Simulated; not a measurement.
## What a change does: single-point calculation on C2H10BNSi

System: C2H10BNSi.
Method of run 1: RKS PBE0-D4/def2-TZVPP.

The geometry comes from this level: PBE0-D4/def2-TZVP. Text and figures count atoms from 1; the logs count them from 0 in places.

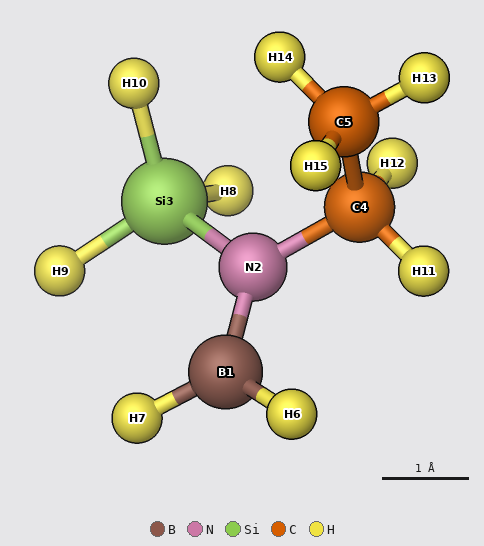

**Figure 1.** The structure as given in the input (ball-and-stick view, seen at a tilt; atoms are numbered from 1 in the order of the input). Bond lengths as drawn: B–H 1.20 Å, B–N 1.40 Å, C–C 1.52 Å, C–H 1.09 to 1.10 Å, C–N 1.47 Å, H–Si 1.48 to 1.49 Å and N–Si 1.75 Å.

### Input file, run 1
```yaml
crystal:
  periodic: [false, false, false]
  atoms:
    - {symbol: B, position_ang: [0.978524, 1.611722, -0.041399]}
    - {symbol: N, position_ang: [0.565407, 0.284719, 0.089125]}
    - {symbol: Si, position_ang: [0.914503, -0.671648, 1.511912]}
    - {symbol: C, position_ang: [-0.178188, -0.383103, -0.984293]}
    - {symbol: C, position_ang: [-1.680350, -0.268367, -0.809146]}
    - {symbol: H, position_ang: [0.741767, 2.198866, -1.061234]}
    - {symbol: H, position_ang: [1.563305, 2.140079, 0.859841]}
    - {symbol: H, position_ang: [1.755940, -1.836817, 1.124765]}
    - {symbol: H, position_ang: [1.615980, 0.173031, 2.503249]}
    - {symbol: H, position_ang: [-0.343278, -1.210704, 2.096914]}
    - {symbol: H, position_ang: [0.121949, 0.061811, -1.935809]}
    - {symbol: H, position_ang: [0.113845, -1.439433, -1.024308]}
    - {symbol: H, position_ang: [-2.201799, -0.788664, -1.616110]}
    - {symbol: H, position_ang: [-2.004559, -0.702810, 0.139163]}
    - {symbol: H, position_ang: [-1.984845, 0.780417, -0.823171]}
basis:
  gaussian: {orbitals: def2-TZVPP}
hamiltonian: {xc: pbe0, dispersion: d4}
output: {orbitals: {seedname: orbitals}}
```

Hardware: 4 CPU threads, shared host.

### Output (run 1)
```
Functional definition: PBE0
  parameter a = 0.25
  parameter kappa = 0.804
  parameter beta = 0.06672455060314922
  exchange = (1 - a)*pbe_x(kappa = kappa, mu = beta*pi^2/3) + a*exact_x
  correlation = pbe_c(beta = beta)
1565 factors; their error is unknown
mean field evaluation 1: about -12266.0735 eV, gradient 6.4e1 eV
mean field evaluation 2: about -12254.7192 eV, gradient 9.3e1 eV
mean field evaluation 4: about -12275.0497 eV, gradient 5.2e0 eV
mean field evaluation 8: about -12275.1056 eV, gradient 6.6e-2 eV
mean field evaluation 16: about -12275.1104 eV, gradient 2.0e-5 eV
mean field -12275.11039045 eV, -451.1019864804 hartree, gradient 2.0e-5 eV, S^2 0.000000; 0 other end points of the search recorded, 0 dependent functions left out
reference -12275.11042943 eV, -451.1019879128 hartree; 24, 24 occupied and 282, 282 virtual orbitals, 1565 factors
Total energy: -12275.38493501 eV, -451.1120758067 hartree
```

Run 2 used a changed input.

### The two runs side by side

| quantity | run 1 | run 2 |
| --- | --- | --- |
| outcome | converged | converged |
| total energy (hartree) | −451.112076 | −451.131777 |
| HOMO (eV) | −7.94 | −7.95 |
| LUMO (eV) | −0.17 | −0.25 |
| basis functions | 306 | 598 |
| wall time (shared host) | 4.1 s | 13 s |

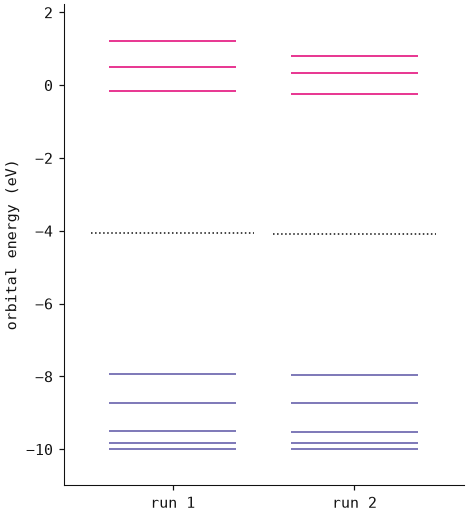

**Figure 2.** The five highest filled and three lowest empty orbital energies of the two runs; the dotted lines part filled from empty levels. The HOMO–LUMO gap is 7.77 eV in run 1 and 7.70 eV in run 2.

Which change of the input explains these differences?

The change (lines with − go, lines with + come):
```diff
-  gaussian: {orbitals: def2-TZVPP}
+  gaussian: {orbitals: "def2-QZVPP.json"}
```

The total energy of run 2 is 12.4 kcal/mol lower, which measures the change of settings and not a stability. The LUMO goes from −0.17 to −0.25 eV. The basis functions go from 306 to 598.

### Output (run 2)
```
Functional definition: PBE0
  parameter a = 0.25
  parameter kappa = 0.804
  parameter beta = 0.06672455060314922
  exchange = (1 - a)*pbe_x(kappa = kappa, mu = beta*pi^2/3) + a*exact_x
  correlation = pbe_c(beta = beta)
1731 factors; their error is unknown
mean field evaluation 1: about -12265.4413 eV, gradient 6.8e1 eV
mean field evaluation 2: about -12251.5396 eV, gradient 1.0e2 eV
mean field evaluation 4: about -12275.5692 eV, gradient 6.0e0 eV
mean field evaluation 8: about -12275.6427 eV, gradient 7.8e-2 eV
mean field evaluation 16: about -12275.6465 eV, gradient 1.6e-5 eV
mean field -12275.64646388 eV, -451.1216868157 hartree, gradient 1.6e-5 eV, S^2 0.000000; 0 other end points of the search recorded, 0 dependent functions left out
reference -12275.64651279 eV, -451.1216886132 hartree; 24, 24 occupied and 574, 574 virtual orbitals, 1731 factors
Total energy: -12275.92101837 eV, -451.1317765071 hartree
```
